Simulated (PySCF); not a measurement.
# MgO: the SCF solver's settings

The same problem is solved with other solver options, one edit a run.

Computed with PySCF 2.14.0. Level: method and basis as typed in the scripts.

2 further runs of the same task are left out: 2 that didn't finish.

## 1. Where the work starts

MgO: 2 atoms, charge 0, spin multiplicity 1.

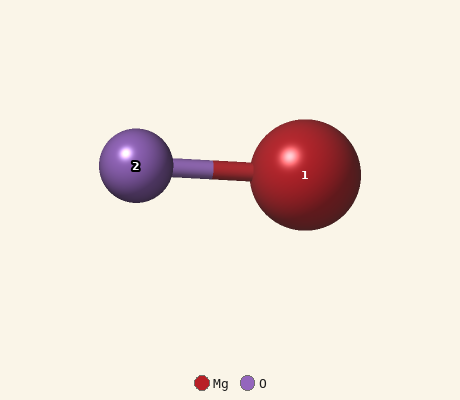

Start geometry, drawn with magnesium red, oxygen purple; atoms are numbered from 1 in the order of the file.

## 2. The base run

input.py reads:

```python
from pyscf import gto, scf, cc

mol = gto.M(
    atom='Mg 0 0 0; O 0 0 1.818',
    basis='jorge-dzp-dkh',
    charge=0,
    spin=0,
    verbose=3,
)
mf = scf.RHF(mol)
mf = mf.sfx2c1e()
mf.kernel()
mycc = cc.CCSD(mf, frozen=2)
mycc.kernel()
e = mycc.ipccsd(nroots=3)[0]
print('roots (eV) =', (e*27.211386).round(3))
mf.dip_moment()
print('orbital energies (hartree):', mf.mo_energy[..., max(0, mol.nelec[1]-3):mol.nelec[0]+3].round(4))
```

Launch:

```sh
> python input.py
```

Its log is not repeated here.

It gives: E(SCF) = -274.710986 Eh, E(CCSD) − E(SCF) = -0.31232 Eh, μ = 8.27 D, ionisation roots 8.003, 8.003, 8.769 eV.

The bond length is a typed value, not an optimised one.

## 3. Initial guess sap

Run 1 changes initial guess: minao → sap.

Changes to input.py since step 2:

```diff
@@ -11,2 +11,3 @@
 mf = mf.sfx2c1e()
+mf.init_guess = 'sap'
 mf.kernel()
```

Launch:

```sh
> python input.py
```

Output:

```text
Found SAP basis sapgrasplarge
converged SCF energy = -274.710986289071
E(CCSD) = -275.0233021077299  E_corr = -0.3123158186584974
roots (eV) = [8.003 8.003 8.769]
Dipole moment(X, Y, Z, Debye):  0.00000, -0.00000, -8.26553
orbital energies (hartree): [-0.3715 -0.3715 -0.3128 -0.0445  0.0477  0.0477]
```

Run time: 2 s. Hardware: 1 thread, shared host.

Result: E(SCF) = -274.710986 Eh (no change), E(CCSD) − E(SCF) = -0.31232 Eh, μ = 8.27 D, ionisation roots 8.003, 8.003, 8.769 eV.

## 4. Damping 0.8

Run 2 changes damping: none → 0.8.

Changes to input.py since step 2:

```diff
@@ -11,2 +11,4 @@
 mf = mf.sfx2c1e()
+mf.damp = 0.8
+mf.diis_start_cycle = 8
 mf.kernel()
```

Launch:

```sh
> python input.py
```

Output:

```text
converged SCF energy = -274.71098628908
E(CCSD) = -275.023302123595  E_corr = -0.3123158345146012
roots (eV) = [8.003 8.003 8.769]
Dipole moment(X, Y, Z, Debye):  0.00000, -0.00000, -8.26546
orbital energies (hartree): [-0.3715 -0.3715 -0.3128 -0.0445  0.0477  0.0477]
```

It took 2 s on 1 thread, shared host.

Result: E(SCF) = -274.710986 Eh (no change), E(CCSD) − E(SCF) = -0.31232 Eh, μ = 8.27 D, ionisation roots 8.003, 8.003, 8.769 eV.

The script also starts DIIS later, which adds to the count of cycles.

## 5. Convergence threshold 1e-11 hartree

Run 3 changes convergence threshold: default → 1e-11 hartree.

Changes to input.py since step 2:

```diff
@@ -11,2 +11,3 @@
 mf = mf.sfx2c1e()
+mf.conv_tol = 1e-11
 mf.kernel()
```

Launch:

```sh
> python input.py
```

Output:

```text
converged SCF energy = -274.710986289081
E(CCSD) = -275.0233021073958  E_corr = -0.3123158183151553
roots (eV) = [8.003 8.003 8.769]
Dipole moment(X, Y, Z, Debye):  0.00000, -0.00000, -8.26546
orbital energies (hartree): [-0.3715 -0.3715 -0.3128 -0.0445  0.0477  0.0477]
```

Wall time 1.9 s (1 thread, shared host).

Result: E(SCF) = -274.710986 Eh (no change), E(CCSD) − E(SCF) = -0.31232 Eh, μ = 8.27 D, ionisation roots 8.003, 8.003, 8.769 eV.

## 6. Initial guess mod_huckel

Run 4 changes initial guess: minao → mod_huckel.

Changes to input.py since step 2:

```diff
@@ -11,2 +11,3 @@
 mf = mf.sfx2c1e()
+mf.init_guess = 'mod_huckel'
 mf.kernel()
```

Launch:

```sh
> python input.py
```

Output:

```text
converged SCF energy = -274.710986288998
E(CCSD) = -275.0233018207207  E_corr = -0.3123155317231364
roots (eV) = [8.003 8.003 8.769]
Dipole moment(X, Y, Z, Debye):  0.00000, -0.00000, -8.26542
orbital energies (hartree): [-0.3714 -0.3714 -0.3128 -0.0445  0.0477  0.0477]
```

It took 2 s on 1 thread, shared host.

This run: E(SCF) = -274.710986 Eh (no change), E(CCSD) − E(SCF) = -0.31232 Eh, μ = 8.27 D, ionisation roots 8.003, 8.003, 8.769 eV.

## 7. Comparison

| run | E(SCF) (hartree) | from base (eV) | gap (eV) | SCF dipole (D) | after the SCF |
| --- | --- | --- | --- | --- | --- |
| base | -274.710986 | 0 | 7.30 | 8.27 | CCSD correlation -8.499 eV, core frozen, first root 8.00 eV |
| initial guess sap | -274.710986 | 0.0000 | 7.30 | 8.27 | CCSD correlation -8.499 eV, core frozen, first root 8.00 eV |
| damping 0.8 | -274.710986 | 0.0000 | 7.30 | 8.27 | CCSD correlation -8.499 eV, core frozen, first root 8.00 eV |
| convergence threshold 1e-11 hartree | -274.710986 | 0.0000 | 7.30 | 8.27 | CCSD correlation -8.499 eV, core frozen, first root 8.00 eV |
| initial guess mod_huckel | -274.710986 | 0.0000 | 7.30 | 8.27 | CCSD correlation -8.499 eV, core frozen, first root 8.00 eV |

Wall time on 1 thread, shared host, start-up included: base 2 s; initial guess sap 2 s; damping 0.8 2 s; convergence threshold 1e-11 hartree 1.9 s; initial guess mod_huckel 2 s.

**Reading.** The SCF energy stays the same, to the digits that matter, with initial guess sap or damping 0.8 or convergence threshold 1e-11 hartree or initial guess mod_huckel.
